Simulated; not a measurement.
## Al2Ni: a changed input and its effect

System: Al2Ni (C2/m, 3 atoms in the cell).
Method of run A: DFT PBE, scalar-relativistic, plane waves, PAW, spin-polarised.

The structure was made by a generator, so it may or may not be a known phase. Text and figures count atoms from 1; the logs count them from 0 in places.

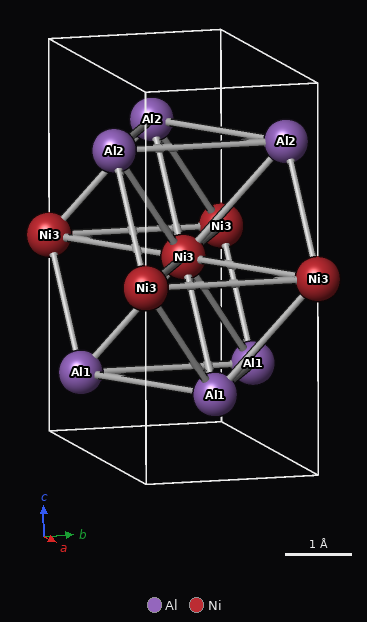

The structure (ball-and-stick view of the cell 2 times as large as that of the calculation, set on its symmetry axes, seen slightly off an axis; atoms are numbered from 1 in the order of the input). Near neighbours in the crystal (not all of them lie inside the picture): Al has 9 Al at 2.76 to 2.93 Å and 3 Ni at 2.47 to 2.48 Å; Ni has 6 Al at 2.47 to 2.48 Å and 6 Ni at 2.76 to 2.85 Å.

Input file, run A:
```yaml
crystal:
  lattice:
    - [2.4905523713, -1.3793439469, 0.0]
    - [2.4905523713, 1.3793439469, 0.0]
    - [-0.0311285589, 0.0, 6.0887486199]
  atoms:
    - { symbol: Al, position: [0.3258529696, 0.3258529696, 0.193630641] }
    - { symbol: Al, position: [0.6741470304, 0.6741470304, 0.806369359] }
    - { symbol: Ni, position: [0.0, 0.0, 0.5], spin: 2.0 }
basis:
  ecutwfc: 420
kpoints:
  mp_grid: { grid: [8, 8, 4] }
hamiltonian:
  xc: pbe
scf:
  occupations: { method: gaussian, width: 0.1 }
  lower_state_search: "off"
output:
  forces: true
  stress: true
  eigenvalues: true
  populations: true
magnetization:
  spin_polarized: true
```

Launched with:
```bash
dft run input.yaml --threads 1 --pin off --max-ram 2560MiB --backend cpu --events-out ev --progress --plain --runs-dir out
```

Hardware: 1 thread of Intel Xeon @ 2.70GHz, 189 GiB of memory available, shared host.

Output, shortened to warnings, some set-up lines, iterations and results (run A):
```
WARN: the starting moments were not kept: the SCF closed with an absolute magnetisation of 3.0e-6 μB, where they sum to 2 μB in size (1 site). That is at most 0.1 of that sum. Measured as dr2_m measures the in/out step, that magnetisation stands 1.1e-12 eV from none, at or under the dr2_threshold of 1.0e-7 eV: it is no larger than a step whose dr2_m would equal this threshold. The system may hold …
Basis set: ecut = 420 eV, 813 PW (Γ), exchange–correlation on 40×40×90 points (8 copies of the dense FFT grid, shifted against one another)
Symmetry: 4 space group operations
k-points: 78 of 256
Initial density: superposition of atomic densities (chi_scale 0.1, normalization cell)
[...]
SCF iter   1: F=—  HF=-6915.881429 eV  |F-HF|=—  |Δ(HF+E_count)|=         —  Δρ=1.71e-1 (↑6.04e-2 ↓1.71e-1)  dr2=7.78e0  dr2_m=5.00e0  M=0.293 μB ∫|m|=0.445 μB  β_m=0.30  …
SCF iter   2: F=—  HF=-6915.460905 eV  |F-HF|=—  |Δ(HF+E_count)|=   4.21e-1  Δρ=1.18e-1 (↑1.18e-1 ↓5.72e-2)  dr2=1.26e0  dr2_m=2.79e0  M=0.626 μB ∫|m|=0.868 μB  β_m=0.30  …
SCF iter   3: F=—  HF=-6915.609818 eV  |F-HF|=—  |Δ(HF+E_count)|=   1.49e-1  Δρ=1.34e-1 (↑4.65e-2 ↓1.34e-1)  dr2=3.61e0  dr2_m=3.06e0  M=0.287 μB ∫|m|=0.466 μB  β_m=0.48  …
SCF iter   4: F=—  HF=-6921.757596 eV  |F-HF|=—  |Δ(HF+E_count)|=    6.15e0  Δρ=2.39e-1 (↑2.39e-1 ↓2.35e-1)  dr2=1.04e2  dr2_m=3.83e-2  M=0.912 μB ∫|m|=1.129 μB  β_m=0.07  …
SCF iter   5: F=—  HF=-6915.457251 eV  |F-HF|=—  |Δ(HF+E_count)|=    6.30e0  Δρ=7.89e-2 (↑5.57e-2 ↓7.89e-2)  dr2=6.45e-1  dr2_m=1.71e0  M=0.341 μB ∫|m|=0.523 μB  β_m=0.10  …
[... 8 lines ...]
SCF iter  14: F=—  HF=-6915.616076 eV  |F-HF|=—  |Δ(HF+E_count)|=   8.06e-9  Δρ=1.18e-5 (↑1.11e-5 ↓1.18e-5)  dr2=1.71e-7  dr2_m=1.24e-9  M=0.000 μB ∫|m|=0.000 μB  β_m=0.62  …
SCF iter  15: F=-6915.616076 eV  HF=-6915.616076 eV  |F-HF|=2.89e-10  |Δ(HF+E_count)|=   1.20e-8  Δρ=1.09e-6 (↑1.09e-6 ↓1.09e-6)  dr2=1.07e-9  dr2_m=3.31e-10  M=0.000 μB …
SCF iter  16: F=-6915.616076 eV  HF=-6915.616076 eV  |F-HF|=1.03e-10  |Δ(HF+E_count)|=  8.39e-10  Δρ=3.73e-7 (↑3.59e-7 ↓3.73e-7)  dr2=2.68e-11  dr2_m=4.94e-11  M=0.000 μB …
SCF iter  17: F=-6915.616076 eV  HF=-6915.616076 eV  |F-HF|=2.73e-12  |Δ(HF+E_count)|=  1.82e-10  Δρ=7.62e-8 (↑7.30e-8 ↓7.62e-8)  dr2=2.67e-13  dr2_m=2.10e-12  M=0.000 μB …
SCF 1 converged in 17 iterations: F = -6915.616076 eV  dr2 = 2.67e-13
SCF converged after 17 iterations
Magnetization: 0.0000 μB (12.0000 up, 12.0000 down)
Absolute magnetization: 0.0000 μB (∫|ρ↑−ρ↓|, with the PAW one-centre terms)
Spin contamination: 0.0000 ħ² per cell (⟨S²⟩ above its minimum at these occupations)
Per-site moments (μB) at R_I (Å): [(3.3034667467982536e-7, 1.0203298226055135), (3.303466746522657e-7, 1.0203298226055133), (4.108444304576563e-7, 1.0203298226055133)]
Free energy (F): -6915.616076 eV
Harris-Foulkes:  -6915.616076 eV  (|F-HF|=2.73e-12)
Internal energy: -6915.607848 eV  (E = F + TS)
E sigma→0 (E₀):  -6915.611962 eV
Entropy (-TS):   -0.008228 eV (-2.743 meV/atom)
Fermi energy:    10.927736 eV
--- Per-component energies (eV) ---
  E_band       = -376.785977
  E_kinetic    = 331.807883
  E_local      = -5967.085650  (includes V_loc(G=0)·N_el)
  E_nonlocal   = 658.314633
  E_hartree    = 2653.480495
  E_xc         = -165.148749
  E_vxc        = -168.403010  (∫ρ·V_xc dr)
  E_paw        = -2567.581086  (= ΣΔE_a)
  E_vpaw       = -538.381347  (= ΣTr[D̂ρ^β])
  E_aug_tail   = 0.000502  (compensation charges beyond the density's cutoff)
  E_ewald      = -1859.395876
  E_smearing   = -0.008228  (= −TS)
  E_closure    = 0.000000  (closes the sum)
  Σ components = -6915.616076   (vs F -6915.616076, Δ=0.00e0)
--- Forces (eV/Å), atoms counted from 1 ---
  atom   1  Al     0.01350665     0.00000000     0.03294745
  atom   2  Al    -0.01350665     0.00000000    -0.03294745
  atom   3  Ni     0.00000000     0.00000000     0.00000000
  max |Σ_I F_I| component: 6.94e-18 eV/Å
--- Stress (GPa, compression-positive) ---
       -1.627433       0.000000       0.221516
        0.000000       0.669544       0.000000
        0.221516       0.000000       0.338058
  P = ⅓ Tr σ = -0.2066 GPa (-2.066 kbar)
--- Löwdin populations: 3 sites ---
  site symbol       q [e]    m [muB]
     0     Al      3.1456     0.0000
     1     Al      3.1456     0.0000
     2     Ni     17.4958     0.0000
  spilling = 0.008874 (of n_electrons = 24.000000)
```

The input of run B differs as follows (lines with − go, lines with + come):
```diff
-    - { symbol: Ni, position: [0.0, 0.0, 0.5], spin: 2.0 }
+    - { symbol: Ni, position: [0.0, 0.0, 0.5] }
-  populations: true
-magnetization:
-  spin_polarized: true
```

Predict how the results change.

The energy is the same within 0.01 meV per atom. The SCF takes 7 iterations against 17. On the same kind of shared host run B took about 0.24 times as long. The two runs start from different initial densities, which also moves the count.

Output, shortened to warnings, some set-up lines, iterations and results (run B):
```
Basis set: ecut = 420 eV, 813 PW (Γ), exchange–correlation on 40×40×90 points (8 copies of the dense FFT grid, shifted against one another)
Symmetry: 4 space group operations
k-points: 78 of 256
Initial density: superposition of atomic densities (neutral atoms: chi_scale 0, normalization atom), corrected by the library's trained network
[...]
SCF iter   1: F=—  HF=-6915.618079 eV  |F-HF|=—  |Δ(HF+E_count)|=         —  Δρ=6.63e-3  dr2=1.02e-2  ethr=1.77e-3  ⟨swp⟩=5.3  Hψ=6415  notcnv=0
SCF iter   2: F=—  HF=-6915.616718 eV  |F-HF|=—  |Δ(HF+E_count)|=   1.36e-3  Δρ=2.69e-3  dr2=3.89e-3  ethr=4.24e-5  ⟨swp⟩=2.3  Hψ=2621  notcnv=0
SCF iter   3: F=—  HF=-6915.616246 eV  |F-HF|=—  |Δ(HF+E_count)|=   4.72e-4  Δρ=1.38e-3  dr2=5.25e-4  ethr=1.62e-5  ⟨swp⟩=1.8  Hψ=1485  notcnv=0
SCF iter   4: F=—  HF=-6915.616137 eV  |F-HF|=—  |Δ(HF+E_count)|=   1.09e-4  Δρ=6.42e-4  dr2=9.64e-5  ethr=2.19e-6  ⟨swp⟩=2.0  Hψ=1751  notcnv=0
SCF iter   5: F=—  HF=-6915.616077 eV  |F-HF|=—  |Δ(HF+E_count)|=   6.00e-5  Δρ=2.47e-4  dr2=1.05e-5  ethr=4.02e-7  ⟨swp⟩=2.2  Hψ=1677  notcnv=0
SCF iter   6: F=—  HF=-6915.616076 eV  |F-HF|=—  |Δ(HF+E_count)|=   3.70e-7  Δρ=6.30e-5  dr2=6.05e-7  ethr=4.37e-8  ⟨swp⟩=1.7  Hψ=1531  notcnv=0
SCF iter   7: F=-6915.616076 eV  HF=-6915.616076 eV  |F-HF|=2.13e-10  |Δ(HF+E_count)|=   5.89e-8  Δρ=8.95e-6  dr2=1.01e-8  ethr=4.17e-10  ⟨swp⟩=4.8  Hψ=5345  notcnv=0
SCF 1 converged in 7 iterations: F = -6915.616076 eV  dr2 = 1.01e-8
SCF converged after 7 iterations
Free energy (F): -6915.616076 eV
Harris-Foulkes:  -6915.616076 eV  (|F-HF|=2.13e-10)
Internal energy: -6915.607848 eV  (E = F + TS)
E sigma→0 (E₀):  -6915.611962 eV
Entropy (-TS):   -0.008228 eV (-2.743 meV/atom)
Fermi energy:    10.927753 eV
--- Per-component energies (eV) ---
  E_band       = -376.785694
  E_kinetic    = 331.807843
  E_local      = -5967.083117  (includes V_loc(G=0)·N_el)
  E_nonlocal   = 658.313559
  E_hartree    = 2653.478510
  E_xc         = -165.148830
  E_vxc        = -168.403117  (∫ρ·V_xc dr)
  E_paw        = -2567.580439  (= ΣΔE_a)
  E_vpaw       = -538.379448  (= ΣTr[D̂ρ^β])
  E_aug_tail   = 0.000502  (compensation charges beyond the density's cutoff)
  E_ewald      = -1859.395876
  E_smearing   = -0.008228  (= −TS)
  E_closure    = 0.000000  (closes the sum)
  Σ components = -6915.616076   (vs F -6915.616076, Δ=0.00e0)
--- Forces (eV/Å), atoms counted from 1 ---
  atom   1  Al     0.01350684     0.00000000     0.03296339
  atom   2  Al    -0.01350684     0.00000000    -0.03296339
  atom   3  Ni     0.00000000     0.00000000     0.00000000
  max |Σ_I F_I| component: 1.73e-18 eV/Å
--- Stress (GPa, compression-positive) ---
       -1.627503       0.000000       0.221518
        0.000000       0.669486       0.000000
        0.221514       0.000000       0.337985
  P = ⅓ Tr σ = -0.2067 GPa (-2.067 kbar)
```

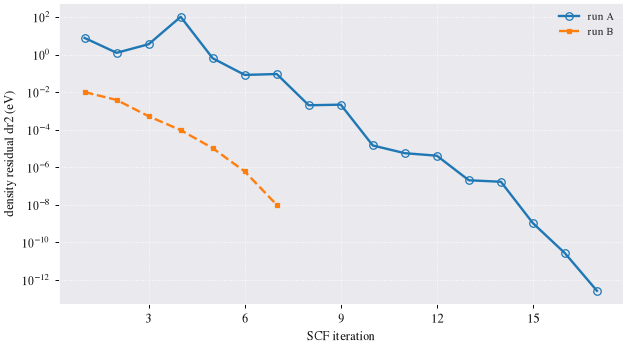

Convergence of the two runs: density residual dr2 against the SCF iteration. Run A takes 17 iterations in all, and run B takes 7.

The two runs side by side:

| quantity | run A | run B |
| --- | --- | --- |
| outcome | converged | converged |
| free energy per atom (eV) | −2305.2054 | −2305.2054 |
| energy per atom, smearing taken to zero (eV) | −2305.2040 | −2305.2040 |
| gap on the mesh (eV) | 0.00 | 0.00 |
| net moment of the cell (μB) | 0.00 | – |
| absolute moment of the cell (μB) | 0.00 | – |
| pressure (GPa) | −0.21 | −0.21 |
| largest force (eV/Å) | 0.036 | 0.036 |
| SCF iterations | 17 | 7 |
| irreducible k-points | 78 | 78 |
| plane waves at Γ | 813 | 813 |
| wall time (shared host) | 11 s | 2.7 s |

For run A: Warnings: some starting moments were not kept. For run B: The run has no spin polarisation, so a magnetic state may lie lower.
